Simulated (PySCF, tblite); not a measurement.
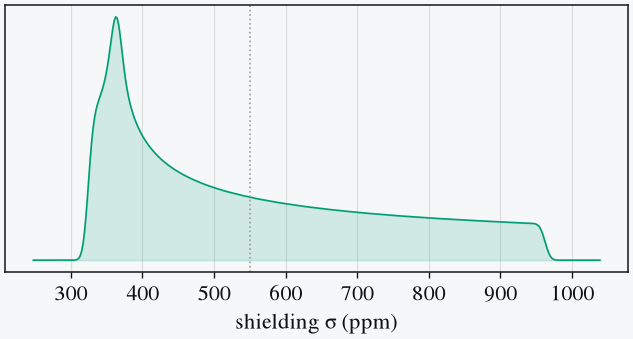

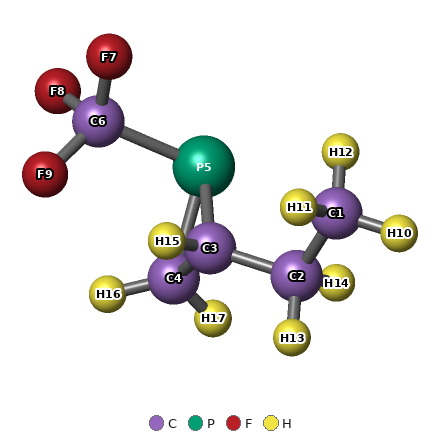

Static powder pattern (³¹P) from GIAO shielding tensors of C₅H₈F₃P, SMILES CC[C@@H]1CP1C(F)(F)F, PBE0/pcSseg-1 in PySCF 2.14.0, at a GFN2-xTB geometry (a minimum by its frequencies); absolute shielding, one fixed geometry of the isolated molecule without any motion, no dipolar terms. The dotted line is the isotropic value; skew is 3(σiso − σ22)/span.

The pattern belongs to P5. Give the principal values, span and skew.

P5: σ11, σ22, σ33 = 324, 364, 962 ppm, isotropic 550, span 638 ppm, skew 0.88.

Caveats: the tight-binding geometry is rougher than a DFT one and adds to the error; one conformer of a flexible molecule.

Cost: one of the runs behind this, the PBE0/pcSseg-1 NMR shielding run (17 atoms in its input), took 92 s of wall time on one thread (processor not recorded).
